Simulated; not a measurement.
**K on Ta(110): change of the work function**

How does K on the hollow site change the work function of Ta(110) as the layer fills?

Method: plane-wave DFT, PBE, built-in PAW.

## 1. The structure

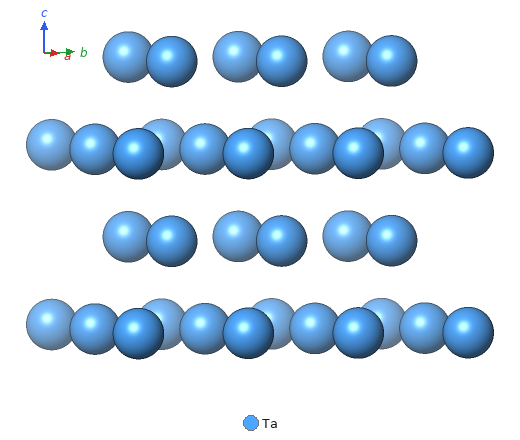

Start, viewed from the side, with the c axis up; tantalum blue. 2×3×1 cells are drawn. Some periodic images of atoms are drawn too.

The cell holds 4 atoms: 4 Ta. Its edges and angles: a = 2.867 Å, b = 2.867 Å, c = 25.022 Å, α = 90.0°, β = 90.0°, γ = 70.5°. Vacuum lies along c.

## 2. The clean slab

The bare slab comes first, as the zero from which every change is counted. The two lowest layers are held at bulk places and the upper ones relax. The dipole correction removes the false field that a one-sided slab makes across the periodic vacuum, so each face gets a flat vacuum level of its own.

input.yaml

```yaml
crystal:
  lattice:
    - [2.3405234457, -1.655, 0.0]
    - [2.3405234457, 1.655, 0.0]
    - [0.0, 0.0, 25.0215703372]
  atoms:
    - { symbol: Ta, position: [0.0, 0.0, 0.3596896549] }
    - { symbol: Ta, position: [0.5, 0.5, 0.453229885] }
    - { symbol: Ta, position: [0.0, 0.0, 0.546770115] }
    - { symbol: Ta, position: [0.5, 0.5, 0.6403103451] }
kpoints:
  mp_grid: { grid: [12, 12, 1] }
hamiltonian:
  xc: pbe
scf:
  occupations: { method: fermi_dirac, width: 0.1 }
  convergence: { dr2_threshold: 1.0e-08 }
efield:
  axis: 3
  dipole_correction: true
  ramp_position: 0.97
  ramp_width: 0.06
relax:
  f_tol: 0.02
  max_steps: 60
  constraints: [{ sites: [0, 1] }]
output:
  write_potential: true
  write_density: true
  volumetric_format: npy
```

Started as:

```bash
dft run input.yaml --threads 4 --pin off --max-ram 16384MiB --backend cpu --events-out ev --progress --plain --runs-dir out
```

Numbers of over 12 decimals in the logs are rounded to 6 here.

Log:

```text
Engine: dft, aarch64-unknown-linux-gnu
Pseudopotentials: kind: paw
Pseudopotential: Ta, paw, valence charge 13, recommended cutoff 420 eV (normal), Ta.paw
Functional definition: PBE
  parameter kappa = 0.804
  parameter beta = 0.066725
  exchange = pbe_x(kappa = kappa, mu = beta*pi^2/3)
  correlation = pbe_c(beta = beta)
Crystal: 4 atoms, lattice volume = 193.845 Å³
Basis set: ecut = 420 eV, 3793 PW (Γ), exchange–correlation on 40×40×360 points (8 copies of the dense FFT grid, shifted against one another)
Bands: 32, of which v1, the nominal top of the filled ones, is band 26 counted from 1 (25 counted from 0)
Symmetry: 4 space group operations
k-points: 43 of 144
Non-local potential: Ta, projectors of the file, l = 0: 3, l = 1: 2, l = 2: 2, l = 3: 1
PAW form: soft (Blöchl's): semilocal exchange-correlation on the pseudo side does not see the compensation charge
PAW one-centre angular grid: Ta, 590 points (default); XC on 64 Gauss nodes
Initial density: superposition of atomic densities (neutral atoms: chi_scale 0, normalization atom), corrected by the library's trained network
Initial wavefunctions: pseudopotential atomic-orbital guess
Functional: x = pbe(κ = 0.804, μ = 0.219515), c = pbe(β = 0.066725)
SCF iter   1: F=—  HF=-39726.805781 eV  |F-HF|=—  |Δ(HF+E_count)|=         —  Δρ=5.76e-3  dr2=1.31e0  ethr=1.77e-3  p=0.000 e·Å  D=2.87e-15 V/Å  ΔV_dip=-0.00 eV  dr2_dipole=3.97e-7  V_vac-E_F(+/−)=4.99/4.99 eV  ⟨swp⟩=7.2  Hψ=6700  notcnv=0
efield: sawtooth ramp at fractional position 0.9700 (set: `efield.ramp_position`, or a place that a band, a saddle search or an elastic batch's reference lends), width 0.0600; the density the first Hamiltonian is built on has a dipole p = 0.000 e·Å; the dipole correction subtracts the counter field D = 2.87e-15 V/Å, which shifts the + side's vacuum level by -0.00 eV against the − side's; the planar-averaged density in the ramp window peaks in size at 1.7e-5 e/Å³
preconditioner: auto → LDOS  [metal: Δε(μ)=0.027 eV  Ē_g=3.845 eV  σ=0.100 eV  W_gap=0.07  n_scr=16 (ndim 8)  ℏωp=11.9 eV  f_vac=0.544  D(μ)=5.69/eV (n_scr^D=18)  β→1.0]
SCF iter   2: F=—  HF=-39726.762830 eV  |F-HF|=—  |Δ(HF+E_count)|=   4.30e-2  Δρ=1.63e-3  dr2=8.36e-3  ethr=1.77e-3  p=0.000 e·Å  D=1.67e-5 V/Å  ΔV_dip=-0.00 eV  dr2_dipole=3.14e-7  V_vac-E_F(+/−)=4.81/4.81 eV  ⟨swp⟩=1.4  Hψ=1741  notcnv=0
SCF iter   3: F=—  HF=-39726.763829 eV  |F-HF|=—  |Δ(HF+E_count)|=   9.99e-4  Δρ=5.10e-4  dr2=2.77e-3  ethr=1.61e-5  p=0.000 e·Å  D=3.06e-6 V/Å  ΔV_dip=-0.00 eV  dr2_dipole=3.37e-9  V_vac-E_F(+/−)=4.83/4.83 eV  ⟨swp⟩=2.9  Hψ=2823  notcnv=0
SCF iter   4: F=—  HF=-39726.763793 eV  |F-HF|=—  |Δ(HF+E_count)|=   3.53e-5  Δρ=1.73e-4  dr2=1.10e-4  ethr=5.34e-6  p=0.000 e·Å  D=2.16e-6 V/Å  ΔV_dip=-0.00 eV  dr2_dipole=3.86e-12  V_vac-E_F(+/−)=4.82/4.82 eV  ⟨swp⟩=2.3  Hψ=2226  notcnv=0
SCF iter   5: F=—  HF=-39726.763804 eV  |F-HF|=—  |Δ(HF+E_count)|=   1.02e-5  Δρ=5.33e-5  dr2=4.45e-6  ethr=2.12e-7  p=0.000 e·Å  D=1.34e-6 V/Å  ΔV_dip=-0.00 eV  dr2_dipole=4.79e-11  V_vac-E_F(+/−)=4.81/4.81 eV  ⟨swp⟩=2.5  Hψ=2216  notcnv=0
SCF iter   6: F=—  HF=-39726.763676 eV  |F-HF|=—  |Δ(HF+E_count)|=   1.27e-4  Δρ=2.05e-5  dr2=1.62e-6  ethr=8.57e-9  p=0.000 e·Å  D=7.02e-7 V/Å  ΔV_dip=-0.00 eV  dr2_dipole=7.72e-16  V_vac-E_F(+/−)=4.81/4.81 eV  ⟨swp⟩=2.7  Hψ=2519  notcnv=0
SCF iter   7: F=—  HF=-39726.763677 eV  |F-HF|=—  |Δ(HF+E_count)|=   4.16e-7  Δρ=5.04e-6  dr2=4.42e-8  ethr=3.12e-9  p=0.000 e·Å  D=3.05e-7 V/Å  ΔV_dip=-0.00 eV  dr2_dipole=1.45e-12  V_vac-E_F(+/−)=4.81/4.81 eV  ⟨swp⟩=2.7  Hψ=2586  notcnv=0
SCF iter   8: F=-39726.763677 eV  HF=-39726.763677 eV  |F-HF|=1.95e-8  |Δ(HF+E_count)|=   7.49e-8  Δρ=1.58e-6  dr2=3.85e-9  ethr=1.92e-11  p=0.000 e·Å  D=1.30e-7 V/Å  ΔV_dip=-0.00 eV  dr2_dipole=1.35e-13  V_vac-E_F(+/−)=4.81/4.81 eV  ⟨swp⟩=10.9  Hψ=10429  notcnv=0
SCF 1 converged in 8 iterations: F = -39726.763677 eV  dr2 = 3.85e-9
  greatest PAW one-centre occupation: 0.999 electrons in one spin orbital (limit 2), on the Ta atom at site 0 (counted from 0), in its partial waves of l = 0
relax step   1: F+E_penalty+E_count = -39726.76367691 eV  Δ(F+E_penalty+E_count) = +0.000e0 eV  max|allowed force component| = 4.148e-1 eV/Å  Δτ_max = 0.0000 Å  (8 SCF iters, accepted)
Initial density: handed on by an earlier stage of this run
Initial wavefunctions: those handed on with the density
iter 1 solved again at ethr=2.39e-3 eV; its pass at ethr=3.10e-3 eV (dr2=1.24e0 eV) is discarded
SCF iter   1: F=—  HF=-39726.839723 eV  |F-HF|=—  |Δ(HF+E_count)|=         —  Δρ=9.90e-3  dr2=1.15e0  ethr=2.39e-3  p=0.000 e·Å  D=1.07e-6 V/Å  ΔV_dip=-0.00 eV  dr2_dipole=5.18e-3  V_vac-E_F(+/−)=4.85/4.85 eV  ⟨swp⟩=1.1  Hψ=5524  notcnv=0
efield: sawtooth ramp at fractional position 0.9700 (set: `efield.ramp_position`, or a place that a band, a saddle search or an elastic batch's reference lends), width 0.0600; the density the first Hamiltonian is built on has a dipole p = 0.000 e·Å; the dipole correction subtracts the counter field D = 1.07e-6 V/Å, which shifts the + side's vacuum level by -0.00 eV against the − side's; the planar-averaged density in the ramp window peaks in size at 9.3e-6 e/Å³
preconditioner: auto → LDOS  [metal: Δε(μ)=0.002 eV  Ē_g=3.957 eV  σ=0.100 eV  W_gap=0.00  n_scr=16 (ndim 8)  ℏωp=11.9 eV  f_vac=0.555  D(μ)=5.52/eV (n_scr^D=18)  β→1.0]
SCF iter   2: F=—  HF=-39726.769059 eV  |F-HF|=—  |Δ(HF+E_count)|=   7.07e-2  Δρ=5.59e-3  dr2=2.66e-1  ethr=2.21e-3  p=0.012 e·Å  D=1.12e-2 V/Å  ΔV_dip=-0.28 eV  dr2_dipole=6.71e-3  V_vac-E_F(+/−)=4.53/4.81 eV  ⟨swp⟩=3.0  Hψ=2184  notcnv=0
SCF iter   3: F=—  HF=-39726.745758 eV  |F-HF|=—  |Δ(HF+E_count)|=   2.33e-2  Δρ=1.82e-3  dr2=2.99e-2  ethr=5.11e-4  p=0.006 e·Å  D=5.53e-3 V/Å  ΔV_dip=-0.14 eV  dr2_dipole=1.11e-3  V_vac-E_F(+/−)=4.69/4.83 eV  ⟨swp⟩=3.1  Hψ=2953  notcnv=0
SCF iter   4: F=—  HF=-39726.742035 eV  |F-HF|=—  |Δ(HF+E_count)|=   3.72e-3  Δρ=4.37e-4  dr2=8.85e-4  ethr=5.74e-5  p=0.006 e·Å  D=5.97e-3 V/Å  ΔV_dip=-0.15 eV  dr2_dipole=2.49e-5  V_vac-E_F(+/−)=4.67/4.82 eV  ⟨swp⟩=2.3  Hψ=2120  notcnv=0
SCF iter   5: F=—  HF=-39726.742229 eV  |F-HF|=—  |Δ(HF+E_count)|=   1.94e-4  Δρ=1.46e-4  dr2=1.02e-4  ethr=1.70e-6  p=0.006 e·Å  D=5.82e-3 V/Å  ΔV_dip=-0.15 eV  dr2_dipole=1.05e-5  V_vac-E_F(+/−)=4.68/4.82 eV  ⟨swp⟩=2.2  Hψ=2050  notcnv=0
SCF iter   6: F=—  HF=-39726.742260 eV  |F-HF|=—  |Δ(HF+E_count)|=   3.15e-5  Δρ=4.66e-5  dr2=2.46e-5  ethr=1.96e-7  p=0.006 e·Å  D=5.53e-3 V/Å  ΔV_dip=-0.14 eV  dr2_dipole=6.35e-6  V_vac-E_F(+/−)=4.68/4.82 eV  ⟨swp⟩=2.4  Hψ=2108  notcnv=0
SCF iter   7: F=—  HF=-39726.742247 eV  |F-HF|=—  |Δ(HF+E_count)|=   1.36e-5  Δρ=1.66e-5  dr2=2.34e-6  ethr=4.72e-8  p=0.006 e·Å  D=5.42e-3 V/Å  ΔV_dip=-0.14 eV  dr2_dipole=1.75e-8  V_vac-E_F(+/−)=4.69/4.82 eV  ⟨swp⟩=2.3  Hψ=1764  notcnv=0
SCF iter   8: F=—  HF=-39726.742124 eV  |F-HF|=—  |Δ(HF+E_count)|=   1.23e-4  Δρ=4.53e-6  dr2=6.33e-8  ethr=4.51e-9  p=0.006 e·Å  D=5.34e-3 V/Å  ΔV_dip=-0.13 eV  dr2_dipole=2.68e-9  V_vac-E_F(+/−)=4.69/4.82 eV  ⟨swp⟩=2.0  Hψ=1815  notcnv=0
SCF iter   9: F=—  HF=-39726.742124 eV  |F-HF|=—  |Δ(HF+E_count)|=   6.07e-8  Δρ=1.58e-6  dr2=1.94e-8  ethr=1.92e-11  p=0.006 e·Å  D=5.32e-3 V/Å  ΔV_dip=-0.13 eV  dr2_dipole=5.10e-9  V_vac-E_F(+/−)=4.69/4.82 eV  ⟨swp⟩=11.3  Hψ=10972  notcnv=0
SCF iter  10: F=-39726.742124 eV  HF=-39726.742124 eV  |F-HF|=1.86e-9  |Δ(HF+E_count)|=   1.34e-8  Δρ=5.82e-7  dr2=1.35e-9  ethr=1.92e-11  p=0.006 e·Å  D=5.31e-3 V/Å  ΔV_dip=-0.13 eV  dr2_dipole=4.44e-10  V_vac-E_F(+/−)=4.69/4.82 eV  ⟨swp⟩=10.0  Hψ=9393  notcnv=0
SCF 2 converged in 10 iterations: F = -39726.742124 eV  dr2 = 1.35e-9
  greatest PAW one-centre occupation: 1.000 electrons in one spin orbital (limit 2), on the Ta atom at site 3 (counted from 0), in its partial waves of l = 0
relax step   2: F+E_penalty+E_count = -39726.74212440 eV  Δ(F+E_penalty+E_count) = +2.155e-2 eV  max|allowed force component| = 7.793e-1 eV/Å  Δτ_max = 0.1926 Å  (10 SCF iters, rejected (line search))
iter 1 solved again at ethr=8.38e-4 eV; its pass at ethr=3.10e-3 eV (dr2=4.36e-1 eV) is discarded
SCF iter   1: F=—  HF=-39726.815844 eV  |F-HF|=—  |Δ(HF+E_count)|=         —  Δρ=5.63e-3  dr2=4.24e-1  ethr=8.38e-4  p=0.006 e·Å  D=5.31e-3 V/Å  ΔV_dip=-0.13 eV  dr2_dipole=4.73e-3  V_vac-E_F(+/−)=4.67/4.80 eV  ⟨swp⟩=1.2  Hψ=4821  notcnv=0
efield: sawtooth ramp at fractional position 0.9700 (set: `efield.ramp_position`, or a place that a band, a saddle search or an elastic batch's reference lends), width 0.0600; the density the first Hamiltonian is built on has a dipole p = 0.006 e·Å; the dipole correction subtracts the counter field D = 5.31e-3 V/Å, which shifts the + side's vacuum level by -0.13 eV against the − side's; the planar-averaged density in the ramp window peaks in size at 5.6e-6 e/Å³
preconditioner: auto → LDOS  [metal: Δε(μ)=0.011 eV  Ē_g=3.847 eV  σ=0.100 eV  W_gap=0.03  n_scr=16 (ndim 8)  ℏωp=11.9 eV  f_vac=0.548  D(μ)=5.97/eV (n_scr^D=30)  β→1.0]
SCF iter   2: F=—  HF=-39726.790130 eV  |F-HF|=—  |Δ(HF+E_count)|=   2.57e-2  Δρ=3.00e-3  dr2=5.27e-2  ethr=8.15e-4  p=-0.002 e·Å  D=-1.66e-3 V/Å  ΔV_dip=0.04 eV  dr2_dipole=2.68e-3  V_vac-E_F(+/−)=4.86/4.82 eV  ⟨swp⟩=2.7  Hψ=2118  notcnv=0
SCF iter   3: F=—  HF=-39726.784850 eV  |F-HF|=—  |Δ(HF+E_count)|=   5.28e-3  Δρ=1.14e-3  dr2=1.41e-2  ethr=1.01e-4  p=0.002 e·Å  D=2.13e-3 V/Å  ΔV_dip=-0.05 eV  dr2_dipole=1.26e-3  V_vac-E_F(+/−)=4.77/4.82 eV  ⟨swp⟩=2.8  Hψ=2591  notcnv=0
SCF iter   4: F=—  HF=-39726.783334 eV  |F-HF|=—  |Δ(HF+E_count)|=   1.52e-3  Δρ=3.41e-4  dr2=1.45e-3  ethr=2.72e-5  p=0.002 e·Å  D=1.77e-3 V/Å  ΔV_dip=-0.04 eV  dr2_dipole=2.49e-4  V_vac-E_F(+/−)=4.77/4.82 eV  ⟨swp⟩=2.0  Hψ=1772  notcnv=0
SCF iter   5: F=—  HF=-39726.783269 eV  |F-HF|=—  |Δ(HF+E_count)|=   6.48e-5  Δρ=1.01e-4  dr2=7.32e-5  ethr=2.78e-6  p=0.002 e·Å  D=1.73e-3 V/Å  ΔV_dip=-0.04 eV  dr2_dipole=4.36e-6  V_vac-E_F(+/−)=4.77/4.82 eV  ⟨swp⟩=2.1  Hψ=1774  notcnv=0
SCF iter   6: F=—  HF=-39726.783249 eV  |F-HF|=—  |Δ(HF+E_count)|=   2.01e-5  Δρ=2.91e-5  dr2=2.16e-6  ethr=1.41e-7  p=0.002 e·Å  D=1.85e-3 V/Å  ΔV_dip=-0.05 eV  dr2_dipole=9.86e-8  V_vac-E_F(+/−)=4.77/4.82 eV  ⟨swp⟩=2.8  Hψ=2503  notcnv=0
SCF iter   7: F=—  HF=-39726.783127 eV  |F-HF|=—  |Δ(HF+E_count)|=   1.22e-4  Δρ=1.01e-5  dr2=3.48e-7  ethr=4.15e-9  p=0.002 e·Å  D=1.92e-3 V/Å  ΔV_dip=-0.05 eV  dr2_dipole=1.11e-8  V_vac-E_F(+/−)=4.77/4.82 eV  ⟨swp⟩=2.3  Hψ=2301  notcnv=0
SCF iter   8: F=—  HF=-39726.783127 eV  |F-HF|=—  |Δ(HF+E_count)|=   2.34e-7  Δρ=2.98e-6  dr2=4.09e-8  ethr=6.70e-10  p=0.002 e·Å  D=1.98e-3 V/Å  ΔV_dip=-0.05 eV  dr2_dipole=1.06e-10  V_vac-E_F(+/−)=4.77/4.82 eV  ⟨swp⟩=2.3  Hψ=2070  notcnv=0
SCF iter   9: F=-39726.783127 eV  HF=-39726.783127 eV  |F-HF|=3.42e-9  |Δ(HF+E_count)|=   3.83e-8  Δρ=1.03e-6  dr2=5.49e-9  ethr=1.92e-11  p=0.002 e·Å  D=1.99e-3 V/Å  ΔV_dip=-0.05 eV  dr2_dipole=6.11e-10  V_vac-E_F(+/−)=4.77/4.82 eV  ⟨swp⟩=10.8  Hψ=10447  notcnv=0
SCF 3 converged in 9 iterations: F = -39726.783127 eV  dr2 = 5.49e-9
relax step   3: F+E_penalty+E_count = -39726.78312741 eV  Δ(F+E_penalty+E_count) = -1.945e-2 eV  max|allowed force component| = 1.779e-2 eV/Å  Δτ_max = 0.0888 Å  (9 SCF iters, accepted)
NSCF: frozen V_eff on 43 k-points
the band table was solved once a step of the walk had ended and its energy, with any forces and stress, was formed, with the checks that follow a solve (7258 applications of the Hamiltonian). They found nothing against the state; the energy, forces and stress were not computed again (output.eigenvalues in the input reference)
WARN: The output density's exchange-correlation potential varies sharply where the density is thin. Do not read a vacuum level from v_tot or v_xc, or from such a field of the output density. On a cell that repeats whose density bears no net charge and no dipole along the vacuum's axis use v_es (v_loc + v_h of the components); under efield.dipole_correction with no amplitude use v_es + v_field, which holds any externa [...]
SCF converged after 9 iterations
Free energy (F): -39726.783127 eV
Harris-Foulkes:  -39726.783127 eV  (|F-HF|=3.42e-9)
Internal energy: -39726.594280 eV  (E = F + TS)
E sigma→0 (E₀):  -39726.688704 eV
Entropy (-TS):   -0.188848 eV (-47.212 meV/atom)
Fermi energy:    4.106388 eV
Dipole field:    D = 0.002028 V/Å  (p = 0.002173 e·Å, saw-weighted, corrected)
Work function:   Φ+ = 4.7668 eV   Φ− = 4.8176 eV
Levels:          The Fermi level and band energies are counted from a zero that moves with the ramp; work functions are not
--- Per-component energies (eV) ---
  E_band       = -1175.816871
  E_kinetic    = 1457.922003
  E_local      = -55624.545257  (includes V_loc(G=0)·N_el)
  E_nonlocal   = 59.651063
  E_hartree    = 27096.646482
  E_xc         = -870.143284
  E_vxc        = -811.251716  (∫ρ·V_xc dr)
  E_paw        = -33585.914433  (= ΣΔE_a)
  E_vpaw       = -450.895849  (= ΣTr[D̂ρ^β])
  E_aug_tail   = 0.000571  (compensation charges beyond the density's cutoff)
  E_efield     = 0.000002  (sawtooth field / dipole correction)
  E_vefield    = 0.002282  (∫n·V_field dr)
  E_ewald      = 21739.788572
  E_smearing   = -0.188848  (= −TS)
  E_closure    = -0.000000  (closes the sum)
  Σ components = -39726.783127   (vs F -39726.783127, Δ=0.00e0)
--- Forces (eV/Å), atoms counted from 1 ---
  atom   1  Ta     0.00000000     0.00000000     0.43128867
  atom   2  Ta     0.00000000     0.00000000    -0.43322396
  atom   3  Ta     0.00000000     0.00000000    -0.01585195
  atom   4  Ta     0.00000000     0.00000000     0.01778537
  max |Σ_I F_I| component: 1.87e-6 eV/Å
--- Band table (eV; the first three rows and the last of 43) ---
  k-point 0: bands = [... 22 lower, 3.5859, 3.8018, 3.9092, 4.4738, 4.5203, 4.6621, 5.1191, 5.3470, ... 2 higher]
  k-point 1: bands = [... 22 lower, 3.5025, 3.7840, 3.9078, 4.2606, 4.4534, 4.7338, 5.0508, 5.2065, ... 2 higher]
  k-point 2: bands = [... 22 lower, 3.3305, 3.6231, 3.8165, 3.9022, 4.1304, 4.4107, 5.2264, 5.4658, ... 2 higher]
  k-point 42: bands = [... 22 lower, 2.9030, 3.3565, 4.2352, 5.6752, 5.9858, 6.4812, 6.5254, 6.5718, ... 2 higher]
--- Relaxed structure (3 steps of the walk, 2 accepted, 0 SCFs on fresh bases) ---
  F+E_penalty+E_count = -39726.78312741 eV   max|allowed force component| = 1.779e-2 eV/Å
  atoms:
    - { symbol: Ta, position: [0.0, 0.0, 0.3596896549] }
    - { symbol: Ta, position: [0.5, 0.5, 0.453230] }
    - { symbol: Ta, position: [0.0, 0.0, 0.546866] }
    - { symbol: Ta, position: [0.5, 0.5, 0.636762] }
```

The job ended after 16 s (4 threads of Arm Neoverse V2, shared host; peak memory 0.56 GiB; 62 s of CPU time).

The steps of the relaxation:

```tsv
step	energy less that of the first step (eV)	largest force component (eV/Å)
1	0.0000	0.4148
2	0.0216	0.7793
3	-0.0194	0.0178
```

Relaxation step 2 was tried and not accepted.

The run keeps the 4 symmetry operations that it works with, so distortions that break them were not tested.

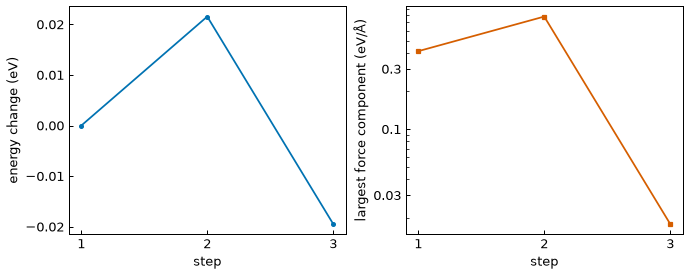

Energy and largest force along the relaxation.

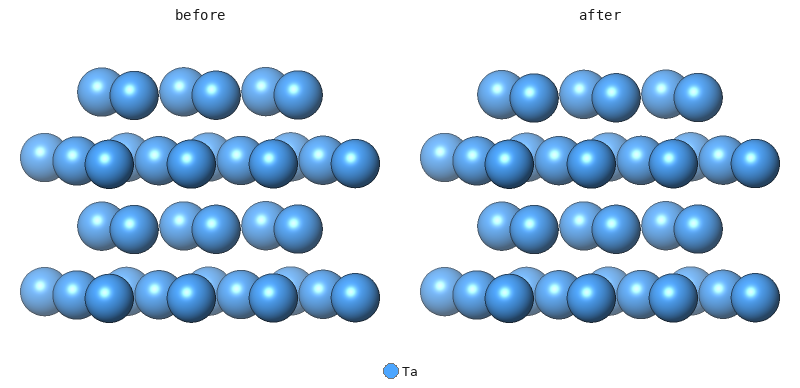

The structure before and after the relaxation, drawn at the same scale.

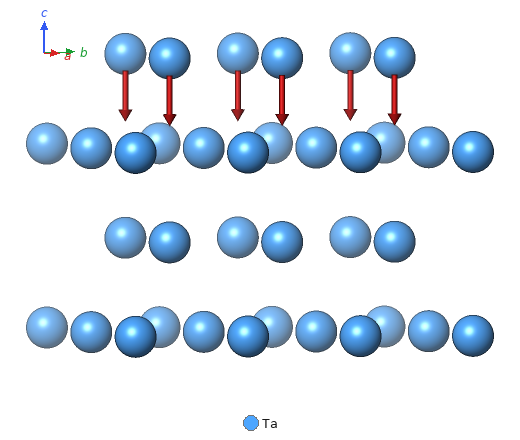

Displacements in the relaxation, exaggerated; the longest in the cell stands for 0.09 Å. 2×3×1 cells are drawn. Some periodic images of atoms are drawn too.

The atoms that moved most (Å):

```tsv
atom	dx	dy	dz	length
Ta4	0.000	0.000	-0.089	0.089
```

Numbers from this step:

```
energy at zero smearing        : -39726.6887 eV
work function, upper face      : 4.767 eV
work function, lower face      : 4.818 eV
dipole along the normal        : 0.002173 e·Å
step between the vacuum levels : -0.05074 eV
```

Running mean over 2.341 Å of the planar mean; the ramp of the sawtooth is left out. Electron's electrostatic potential energy less the Fermi level against z:

```tsv
z (Å)	electron's electrostatic potential energy less the Fermi level (eV)
4	4.82
6	4.62
8	-5.19
10	-10.0
12	-9.96
14	-10.3
16	-10.1
18	3.18
20	4.75
```

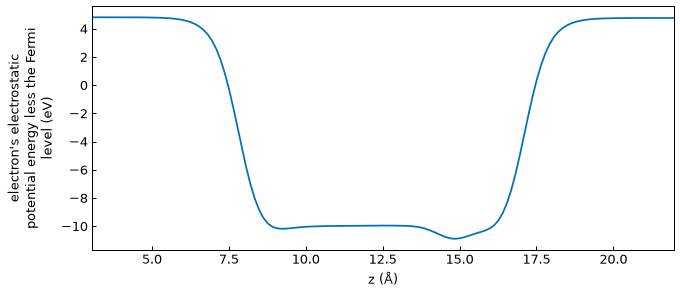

Electron's electrostatic potential energy less the Fermi level against z.

The relaxation took 3 steps and lowered the energy by 0.019 eV; the largest force on the free atoms ends at 0.018 eV/Å.

The work function of the upper face is 4.77 eV.

(Continued in part 2 of 3.)

[Logs are printed without paths, hosts, clocks, repeated set-up lines and the standing remarks that a program may print on its own settings, such as how far it seeks lower states.]

[Hosts, paths, dates, database ids (printed as entryN), source tags and the programs' standing remarks are cut or masked in the printed files.]

[Maps of the electrostatic potential energy from the program leave out the sawtooth potential of an applied field or a dipole correction, so their vacuum need not be flat; planar profiles and work functions include it.]
